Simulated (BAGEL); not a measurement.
# PBE0/6-31G(d) (density fitting with qzvpp-jkfit, spherical functions) run of C2H6SSi (SMILES C=CS[SiH3])

What is the energy change on altering one bond length of C2H6SSi at PBE0/6-31G* (density fitting with qzvpp-jkfit, spherical functions)? 

Program for the calculation: BAGEL 1.2.2.

## (1) The molecule

C2H6SSi has 10 atoms, charge 0, and is taken as a singlet. As SMILES, `C=CS[SiH3]`. The coordinates come from a PBE0-D4/def2-TZVP relaxation. This is one conformer, not always the lowest.

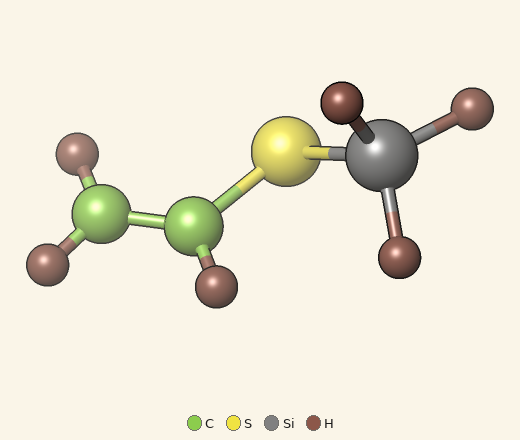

Viewed from a chosen angle; carbon green, sulfur yellow, silicon grey, hydrogen brown.

## (2) The energy at PBE0/6-31G(d) (density fitting with qzvpp-jkfit, spherical functions)

File calc.json:

```json
{ "bagel": [

{
  "title": "molecule",
  "basis": "6-31gs.json",
  "df_basis": "qzvpp-jkfit",
  "angstrom": "true",
  "geometry": [
    { "atom": "C", "xyz": [   -0.195600,    2.194800,    0.281400 ] },
    { "atom": "C", "xyz": [   -0.226300,    0.880200,    0.452200 ] },
    { "atom": "S", "xyz": [   -1.058900,   -0.210600,   -0.651600 ] },
    { "atom": "Si", "xyz": [    0.221300,   -1.910500,   -0.489400 ] },
    { "atom": "H", "xyz": [   -0.634600,    2.671300,   -0.587500 ] },
    { "atom": "H", "xyz": [    0.268100,    2.831400,    1.025600 ] },
    { "atom": "H", "xyz": [    0.218000,    0.421700,    1.331200 ] },
    { "atom": "H", "xyz": [   -0.480000,   -3.012300,   -1.191100 ] },
    { "atom": "H", "xyz": [    0.422800,   -2.245200,    0.945100 ] },
    { "atom": "H", "xyz": [    1.548200,   -1.672000,   -1.112800 ] }
  ]
},
{ "title": "ks", "xc_func": "pbe0" },
{ "title": "print", "file": "orbitals.molden", "orbitals": "true" }

]}
```

The basis set 6-31G* is read from a file made from the Basis Set Exchange's data (not shown).

Run with:

```console
$ BAGEL_NUM_THREADS=1 BAGEL calc.json > calc.out
```

What it wrote:

```text
* using 1 threads per process

  ===============================================================
  ===============================================================

  *** Geometry ***

  { "atom" : "C", "xyz" : [     -0.369630,      4.147571,      0.531769 ] },
  { "atom" : "C", "xyz" : [     -0.427645,      1.663337,      0.854534 ] },
  { "atom" : "S", "xyz" : [     -2.001031,     -0.397976,     -1.231346 ] },
  { "atom" : "Si", "xyz" : [      0.418196,     -3.610322,     -0.924832 ] },
  { "atom" : "H", "xyz" : [     -1.199220,      5.048025,     -1.110214 ] },
  { "atom" : "H", "xyz" : [      0.506636,      5.350571,      1.938103 ] },
  { "atom" : "H", "xyz" : [      0.411960,      0.796898,      2.515603 ] },
  { "atom" : "H", "xyz" : [     -0.907069,     -5.692422,     -2.250853 ] },
  { "atom" : "H", "xyz" : [      0.798976,     -4.242813,      1.785980 ] },
  { "atom" : "H", "xyz" : [      2.925674,     -3.159622,     -2.102887 ] },

  Number of auxiliary basis functions:      514

  Since a DF basis is specified, we compute 2- and 3-index integrals:
    o Being stored without compression. Storage requirement is 0.024 GB

  Number of basis functions:       76
  Number of electrons      :       48

    * METHOD: MOLECULE                             0.24

  *** Kohn-Sham DFT ***

    * Removing 17788 points whose weight is below 1.00e-10
    * Grid points: 131272

  === Nuclear Repulsion ===
   201.0327670725

       - DIIS with orbital gradients will be used.

  === KS iteration (pbe0 / 6-31gs.json) ===
      0       -709.09599213          0.12594356           0.36
      1       -634.72182051          0.18093131           0.34
      2       -704.40907710          0.09519955           0.35
      3       -747.29687290          0.13551663           0.34
      4       -752.04176443          0.09143926           0.34
      5       -742.22174024          0.14476090           0.35
      6       -752.48910878          0.11097813           0.35
      7       -753.88844703          0.10359379           0.34
      8       -718.32201951          0.17831434           0.34
      9       -764.17582504          0.07155280           0.34
     10       -748.09822076          0.13455302           0.34
     11       -766.87129550          0.02077237           0.33
     12       -766.94748902          0.01692388           0.34
     13       -767.06051379          0.00715368           0.34
     14       -767.08575876          0.00057067           0.35
     15       -767.08593459          0.00016358           0.35
     16       -767.08595012          0.00004636           0.34
     17       -767.08595131          0.00000803           0.35
     18       -767.08595135          0.00000295           0.34
     19       -767.08595135          0.00000312           0.35
     20       -767.08595136          0.00000027           0.34
     21       -767.08595136          0.00000007           0.34
     22       -767.08595136          0.00000003           0.35
     23       -767.08595136          0.00000001           0.34
     24       -767.08595136          0.00000000           0.34
    * SCF iteration converged.

    * Permanent dipole moment:
           (   -0.433879,     0.034008,    -0.285049) a.u.

    * METHOD: KS                                   9.19

    * METHOD: PRINT                                0.01

  ===============================================================
```

Wall time 9.6 s (1 thread of Arm Neoverse V2, shared host); peak memory 0.49 GiB.

## (3) The distorted shape

File job.json:

```json
{ "bagel": [

{
  "title": "molecule",
  "basis": "6-31gs.json",
  "df_basis": "qzvpp-jkfit",
  "angstrom": "true",
  "geometry": [
    { "atom": "C", "xyz": [      -1.787878,       1.908600,       1.029479 ] },
    { "atom": "C", "xyz": [      -1.818578,       0.594000,       1.200279 ] },
    { "atom": "S", "xyz": [      -2.651178,      -0.496800,       0.096479 ] },
    { "atom": "Si", "xyz": [      -1.370978,      -2.196700,       0.258679 ] },
    { "atom": "H", "xyz": [      -2.226878,       2.385100,       0.160579 ] },
    { "atom": "H", "xyz": [      -1.324178,       2.545200,       1.773679 ] },
    { "atom": "H", "xyz": [      -1.374278,       0.135500,       2.079279 ] },
    { "atom": "H", "xyz": [      -2.072278,      -3.298500,      -0.443021 ] },
    { "atom": "H", "xyz": [      -1.169478,      -2.531400,       1.693179 ] },
    { "atom": "H", "xyz": [       1.548200,      -1.672000,      -1.112800 ] }
  ]
},

{
  "title": "ks",
  "xc_func": "pbe0"
},

{
  "title": "print",
  "file": "orbitals.molden",
  "orbitals": "true"
}

]}
```

The basis set 6-31G* is read from a file made from the Basis Set Exchange's data (not shown).

Run with:

```console
$ BAGEL_NUM_THREADS=1 BAGEL job.json > job.out
```

What it wrote:

```text
* using 1 threads per process

  ===============================================================
  ===============================================================

  *** Geometry ***

  { "atom" : "C", "xyz" : [     -3.378600,      3.606731,      1.945433 ] },
  { "atom" : "C", "xyz" : [     -3.436614,      1.122497,      2.268199 ] },
  { "atom" : "S", "xyz" : [     -5.010000,     -0.938816,      0.182319 ] },
  { "atom" : "Si", "xyz" : [     -2.590773,     -4.151161,      0.488832 ] },
  { "atom" : "H", "xyz" : [     -4.208190,      4.507186,      0.303450 ] },
  { "atom" : "H", "xyz" : [     -2.502334,      4.809731,      3.351768 ] },
  { "atom" : "H", "xyz" : [     -2.597009,      0.256058,      3.929268 ] },
  { "atom" : "H", "xyz" : [     -3.916038,     -6.233262,     -0.837188 ] },
  { "atom" : "H", "xyz" : [     -2.209993,     -4.783653,      3.199645 ] },
  { "atom" : "H", "xyz" : [      2.925674,     -3.159622,     -2.102887 ] },

  Number of auxiliary basis functions:      514

  Since a DF basis is specified, we compute 2- and 3-index integrals:
    o Being stored without compression. Storage requirement is 0.024 GB

  Number of basis functions:       76
  Number of electrons      :       48

    * METHOD: MOLECULE                             0.24

  *** Kohn-Sham DFT ***

    * Removing 16862 points whose weight is below 1.00e-10
    * Grid points: 132198

  === Nuclear Repulsion ===
   196.7942195237

       - DIIS with orbital gradients will be used.

  === KS iteration (pbe0 / 6-31gs.json) ===
      0       -709.26102729          0.12487988           0.36
      1       -633.98959216          0.18107217           0.35
      2       -704.60866734          0.09456133           0.35
      3       -747.11596317          0.13664061           0.35
      4       -755.00047597          0.08529815           0.34
      5       -746.67222019          0.12545615           0.34
      6       -752.64061095          0.10667487           0.34
      7       -753.27611169          0.10623204           0.34
      8       -715.42755976          0.17229044           0.35
      9       -764.13373494          0.05853157           0.34
     10       -751.10570567          0.13126474           0.35
     11       -765.34691547          0.04140120           0.34
     12       -766.70355832          0.01042816           0.34
     13       -766.64754080          0.01159274           0.34
     14       -766.90525274          0.00393956           0.34
     15       -766.91902649          0.00207865           0.35
     16       -766.91398369          0.00297498           0.34
     17       -766.91281284          0.00305471           0.33
     18       -766.92094092          0.00166879           0.35
     19       -766.92325386          0.00068458           0.34
     20       -766.92353844          0.00010657           0.34
     21       -766.92354148          0.00005719           0.34
     22       -766.92354335          0.00001329           0.35
     23       -766.92354350          0.00000333           0.34
     24       -766.92354351          0.00000184           0.35
     25       -766.92354351          0.00000161           0.34
     26       -766.92354351          0.00000042           0.34
     27       -766.92354351          0.00000015           0.34
     28       -766.92354351          0.00000005           0.34
     29       -766.92354351          0.00000006           0.34
     30       -766.92354351          0.00000000           0.34
    * SCF iteration converged.

    * Permanent dipole moment:
           (    0.601254,    -0.232424,    -0.761252) a.u.

    * METHOD: KS                                  11.26

    * METHOD: PRINT                                0.01

  ===============================================================
```

It took 12 s on 1 thread of Arm Neoverse V2, shared host; peak memory 0.49 GiB.

## (4) Results

At PBE0/6-31G* (density fitting with qzvpp-jkfit, spherical functions):

| quantity | value |
| --- | --- |
| first shape: total energy | -767.08595 Eh |
| first shape: dipole moment | 1.32 D |
| first shape: HOMO energy | -6.57 eV |
| first shape: LUMO energy | 0.12 eV |
| first shape: HOMO–LUMO gap | 6.69 eV |
| distorted shape: total energy | -766.92354 Eh |
| distorted shape: dipole moment | 2.54 D |
| distorted shape: HOMO energy | -6.02 eV |
| distorted shape: LUMO energy | -3.42 eV |
| distorted shape: HOMO–LUMO gap | 2.60 eV |
| energy change with the Si4–H10 bond stretched from 1.485 to 3.268 Å | 4.419 eV |

In words: One bond (distorted shape) is far stretched, which a spin-restricted single reference describes badly; a broken-symmetry solution may lie lower. With the Si4–H10 bond stretched from 1.485 to 3.268 Å the energy rises by 4.42 eV (102 kcal/mol). The first shape isn't relaxed at this level, so the change isn't measured from a minimum. A restricted reference can't describe the breaking bond well at this length.
